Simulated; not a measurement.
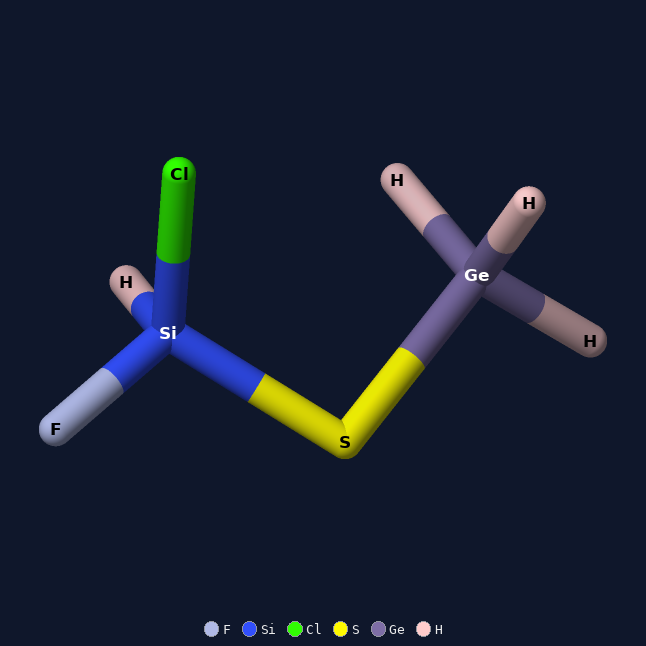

The structure as it stands in the input.

Input:

```yaml
crystal:
  periodic: [false, false, false]
  atoms:
    - {symbol: F, position_ang: [2.860749, -1.037817, -0.605833]}
    - {symbol: Si, position_ang: [1.523797, -0.505121, 0.061805]}
    - {symbol: Cl, position_ang: [1.861292, 1.401429, 0.715583]}
    - {symbol: S, position_ang: [0.027628, -0.591499, -1.407862]}
    - {symbol: Ge, position_ang: [-1.593981, 0.365360, -0.191890]}
    - {symbol: H, position_ang: [1.230730, -1.326311, 1.249652]}
    - {symbol: H, position_ang: [-1.386484, -0.012036, 1.281861]}
    - {symbol: H, position_ang: [-2.897722, -0.224259, -0.738192]}
    - {symbol: H, position_ang: [-1.537307, 1.883955, -0.382224]}
basis:
  gaussian: {orbitals: def2-SVP}
magnetization: {spin_polarized: true, initial_magnetization: 0}
hamiltonian: {xc: {name: revPBE}, dispersion: d3bjatm}
md: {timestep: 0.5 fs, n_steps: 20, ensemble: nvt_nose_hoover, temperature: 500, initial_velocities: maxwell_boltzmann, seed: 690}
```

It was started with:

```sh
dft run in.yaml --threads 4 --pin off --events-out ev --progress --plain --max-ram 10444MiB
```

What the program printed (its end):

```
mean field -90509.34538375 eV, -3326.1570934152 hartree, gradient 2.0e-5 eV, S^2 0.000000; 1 other end points of the search recorded, 0 dependent functions left out
the calculation of the forces begins
reference -90509.34542841 eV, -3326.1570950562 hartree; 46, 46 occupied and 74, 74 virtual orbitals, 1327 factors
md step    20: t =    10.00 fs  T =   320.4 K  F+E_penalty+E_count = -90509.99949738 eV  E_kin = 0.289921 eV  conserved = -90509.71021464 eV  (30 SCF iters)
Total energy: -90509.99954204 eV, -3326.1811332887 hartree
Atom 0 at     2.934080    -1.091533    -0.622701 Å, force    -1.371045     0.702527     0.447030 eV/Å
Atom 1 at     1.492433    -0.481418     0.031242 Å, force     2.426381    -0.981048     0.087309 eV/Å
Atom 2 at     1.854511     1.415742     0.739184 Å, force     0.026844     0.386046     0.052654 eV/Å
Atom 3 at     0.012462    -0.602618    -1.390185 Å, force    -0.359025    -0.144934    -1.412433 eV/Å
Atom 4 at    -1.588243     0.368009    -0.190956 Å, force    -0.800822     0.278904    -0.337481 eV/Å
Atom 5 at     1.212337    -1.354045     1.177887 Å, force    -0.110956    -0.165792     0.463300 eV/Å
Atom 6 at    -1.357790     0.031830     1.274688 Å, force    -0.030123    -0.050519     0.422082 eV/Å
Atom 7 at    -2.864678    -0.202031    -0.832133 Å, force    -0.191744    -0.422503     0.152547 eV/Å
Atom 8 at    -1.781534     1.856964    -0.499471 Å, force     0.410491     0.397319     0.124993 eV/Å
Dipole moment:    -0.521141     0.091349     0.225353 e Å
```

The run converged.

The run behind this (9 atoms in its input) needed 49 s of wall time on 4 threads of Arm Neoverse V1. The host was shared, and the program was a development build.
